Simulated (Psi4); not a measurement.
**SVWN5/aug-cc-pVDZ run of P2H4 (diphosphine)**

What is the energy change on altering one bond length of P2H4 (diphosphine) at SVWN5/aug-cc-pVDZ? 

Program for the calculation: Psi4 1.11.

## Step 1: The molecule

P2H4 has 6 atoms, charge 0, and is taken as a singlet. SMILES: `PP`. Geometry: relaxed at PBE0-D4/def2-TZVP. This is one conformer, not always the lowest.

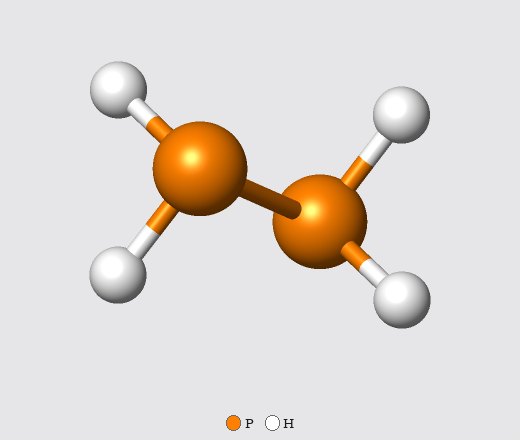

The structure, seen from a chosen angle (phosphorus orange, hydrogen white).

## Step 2: The energy at SVWN5/aug-cc-pVDZ

File job.inp:

```
memory 1600 mb

molecule geom {
  0 1
  P      0.365100    -1.048800    -0.082300
  P     -0.365200     1.049100     0.078100
  H     -0.497000    -1.521600     0.945000
  H     -0.572100    -1.392900    -1.094900
  H      0.502800     1.524600    -0.942900
  H      0.566400     1.389600     1.097000
  symmetry c1
  no_reorient
  no_com
}

set globals {
  basis aug-cc-pVDZ
  puream true
  e_convergence 1e-09
  d_convergence 1e-08
  scf_type pk
  dft_radial_points 99
  dft_spherical_points 590
}

result, w = energy("scf", dft_functional={"name": "SVWN5", "x_functionals": {"LDA_X": {}}, "c_functionals": {"LDA_C_VWN": {}}}, return_wfn=True)
oeprop(w, "DIPOLE", "WIBERG_LOWDIN_INDICES", "LOWDIN_CHARGES")
print_variables()
```

The run is started by

```sh
psi4 -i job.inp -o job.out -n 1
```

job.out:

```text
[...]
  Running in c1 symmetry.
[...]
  Nuclear repulsion =   88.619053933149516
[...]
  Multiplicity = 1
[...]
  Nalpha       = 17
  Nbeta        = 17
[...]
    Number of basis functions: 90
[...]
   @RKS iter   1:  -682.41416832220966   -1.19771e-01   4.50199e-03 DIIS/ADIIS
[...]
   @RKS iter  10:  -682.53752880057937   -6.93490e-12   3.94903e-09 DIIS
[...]
    Orbital Energies [Eh]
    ---------------------
    Doubly Occupied:
       1A    -76.012233     2A    -76.012228     3A     -6.285002
       4A     -6.284941     5A     -4.535155     6A     -4.534933
       7A     -4.534695     8A     -4.534687     9A     -4.530537
      10A     -4.530482    11A     -0.631118    12A     -0.537198
      13A     -0.374672    14A     -0.327038    15A     -0.313270
      16A     -0.295869    17A     -0.216908
[...]
  @RKS Final Energy:  -682.53752880057937
   => Energetics <=
    Nuclear Repulsion Energy =             88.6190539331495160
    One-Electron Energy =               -1122.5633508372488905
    Two-Electron Energy =                 396.7199217107574896
    DFT Exchange-Correlation Energy =     -45.3131536072373464
    Empirical Dispersion Energy =           0.0000000000000000
    VV10 Nonlocal Energy =                  0.0000000000000000
    Total Energy =                       -682.5375288005793664
[...]
 Multipole Moments:
 ------------------------------------------------------------------------------------
     Multipole            Electronic (a.u.)      Nuclear  (a.u.)        Total (a.u.)
 ------------------------------------------------------------------------------------
 L = 1.  Multiply by 2.5417464519 to convert [e a0] to [Debye]
 Dipole X            :          0.0027181           -0.0026456            0.0000725
 Dipole Y            :         -0.0080097            0.0079368           -0.0000729
 Dipole Z            :          0.1125675           -0.1111159            0.0014516
 Magnitude           :                                                    0.0014552
[...]
```

Run time: 14 s. Hardware: 1 thread of Intel Xeon Platinum 8223CL at 3.00GHz (Skylake/Cascade Lake), shared host; peak memory 0.65 GiB.

## Step 3: The distorted shape at the same level

File h4p2.xyz:

```xyz
6
H4P2
P      0.505674    -0.997187     0.069583
P     -0.224626     1.100713     0.229983
H     -0.356426    -1.469987     1.096883
H     -0.572100    -1.392900    -1.094900
H      0.643374     1.576213    -0.791017
H      0.706974     1.441213     1.248883
```

File h4p2.py:

```python
import psi4

psi4.set_memory('1600 MB')
psi4.set_num_threads(1)
psi4.core.set_output_file('psi4.out', False)

with open('h4p2.xyz') as f:
    atoms = ''.join(f.readlines()[2:])
m = psi4.geometry('0 1\n' + atoms + 'symmetry c1')

options = {'basis': 'aug-cc-pVDZ', 'puream': True, 'e_convergence': 1e-09, 'd_convergence': 1e-08, 'scf_type': 'pk', 'dft_radial_points': 99, 'dft_spherical_points': 590}
psi4.set_options(options)

result, w = psi4.energy('scf', dft_functional={"name": "SVWN5", "x_functionals": {"LDA_X": {}}, "c_functionals": {"LDA_C_VWN": {}}}, return_wfn=True)
psi4.oeprop(w, 'MAYER_INDICES', 'DIPOLE', 'LOWDIN_CHARGES')
print(f'scf energy: {result:.10f} Eh')
for k, v in sorted(psi4.core.scalar_variables().items()):
    print(f'{k:45s} {v:18.10f}')
```

The run is started by

```sh
python h4p2.py
```

psi4.out:

```text
[...]
  Running in c1 symmetry.
[...]
  Nuclear repulsion =   87.728825420751221
[...]
  Multiplicity = 1
[...]
  Nalpha       = 17
  Nbeta        = 17
[...]
    Number of basis functions: 90
[...]
   @RKS iter   1:  -682.40541903837186   -1.62547e-01   4.48122e-03 DIIS/ADIIS
[...]
   @RKS iter  12:  -682.52857753417095   -1.47793e-12   3.01032e-09 DIIS
[...]
    Orbital Energies [Eh]
    ---------------------
    Doubly Occupied:
       1A    -76.024250     2A    -76.012986     3A     -6.293595
       4A     -6.285733     5A     -4.543923     6A     -4.543530
       7A     -4.539590     8A     -4.535799     9A     -4.535448
      10A     -4.531276    11A     -0.627465    12A     -0.529582
      13A     -0.369525    14A     -0.321643    15A     -0.308753
      16A     -0.296895    17A     -0.218226
[...]
  @RKS Final Energy:  -682.52857753417095
   => Energetics <=
    Nuclear Repulsion Energy =             87.7288254207512210
    One-Electron Energy =               -1120.7433702888938569
    Two-Electron Energy =                 395.7510236024305641
    DFT Exchange-Correlation Energy =     -45.2650562684589417
    Empirical Dispersion Energy =           0.0000000000000000
    VV10 Nonlocal Energy =                  0.0000000000000000
    Total Energy =                       -682.5285775341709495
[...]
 Multipole Moments:
 ------------------------------------------------------------------------------------
     Multipole            Electronic (a.u.)      Nuclear  (a.u.)        Total (a.u.)
 ------------------------------------------------------------------------------------
 L = 1.  Multiply by 2.5417464519 to convert [e a0] to [Debye]
 Dipole X            :          0.1708944           -0.1274106            0.0434837
 Dipole Y            :          0.0755677           -0.0476975            0.0278703
 Dipole Z            :          0.1834772           -0.1265105            0.0569667
 Magnitude           :                                                    0.0768947
[...]
```

On the terminal:

```text
scf energy: -682.5285775342 Eh
CURRENT ENERGY                                   -682.5285775342
CURRENT REFERENCE ENERGY                         -682.5285775342
DD SOLVATION ENERGY                                 0.0000000000
DFT FUNCTIONAL TOTAL ENERGY                      -682.5285775342
DFT TOTAL ENERGY                                 -682.5285775342
DFT VV10 ENERGY                                     0.0000000000
DFT XC ENERGY                                     -45.2650562685
GRID ELECTRONS ALPHA                               17.0000001800
GRID ELECTRONS BETA                                17.0000001800
GRID ELECTRONS TOTAL                               34.0000003600
NUCLEAR REPULSION ENERGY                           87.7288254208
ONE-ELECTRON ENERGY                             -1120.7433702889
PCM POLARIZATION ENERGY                             0.0000000000
PE ENERGY                                           0.0000000000
SCF ITERATION ENERGY                             -682.5285775342
SCF ITERATIONS                                     12.0000000000
SCF TOTAL ENERGY                                 -682.5285775342
TWO-ELECTRON ENERGY                               395.7510236024
XC GRID RADIAL POINTS                              99.0000000000
XC GRID SPHERICAL POINTS                          590.0000000000
XC GRID TOTAL POINTS                           338901.0000000000
```

It took 14 s on 1 thread of Intel Xeon Platinum 8223CL at 3.00GHz (Skylake/Cascade Lake), shared host; peak memory 0.65 GiB.

## Step 4: Outcome

Level: SVWN5/aug-cc-pVDZ.

```
                                                         quantity          value
                                        first shape: total energy  -682.53753 Eh
                                       first shape: dipole moment         0.00 D
                                         first shape: HOMO energy       -5.90 eV
                                         first shape: LUMO energy       -1.30 eV
                                       first shape: HOMO–LUMO gap        4.60 eV
                                    distorted shape: total energy  -682.52858 Eh
                                   distorted shape: dipole moment         0.20 D
                                     distorted shape: HOMO energy       -5.94 eV
                                     distorted shape: LUMO energy       -1.44 eV
                                   distorted shape: HOMO–LUMO gap        4.50 eV
energy change with the P1–H4 bond stretched from 1.422 to 1.635 Å       0.244 eV
```

In words: With the P1–H4 bond stretched from 1.422 to 1.635 Å the energy rises by 0.24 eV (5.6 kcal/mol). The first shape isn't relaxed at this level, so the change isn't measured from a minimum.
